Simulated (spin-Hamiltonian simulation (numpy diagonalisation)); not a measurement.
# Which parameter changed? EPR of Cr⁵⁺

Both are simulated powder spectra of Cr⁵⁺ at 9.8 GHz, from spin Hamiltonians that differ in one respect. Spectrum 1 has spin S = 1/2; g = 1.9507, 1.9581 and 1.9406 along x, y and z; A⊥(⁵³Cr) = 24.8 MHz and A∥(⁵³Cr) = 84.9 MHz for the 9.5 % of Cr atoms that are ⁵³Cr; four neighbouring F atoms with an isotropic coupling of 188 MHz and a dipolar one of 10.0 MHz to ¹⁹F.

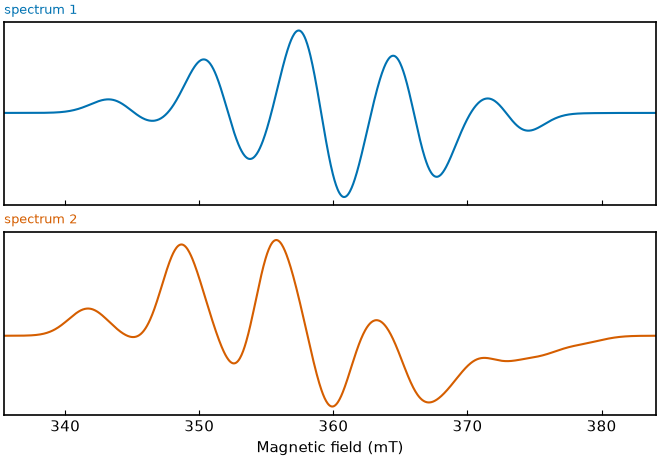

**What was changed for spectrum 2?**

One sample has natural isotopes, the other (second curve) is enriched in ⁵³Cr, whose nuclear spin is 3/2. In the enriched sample the intensity moves into the four hyperfine components.
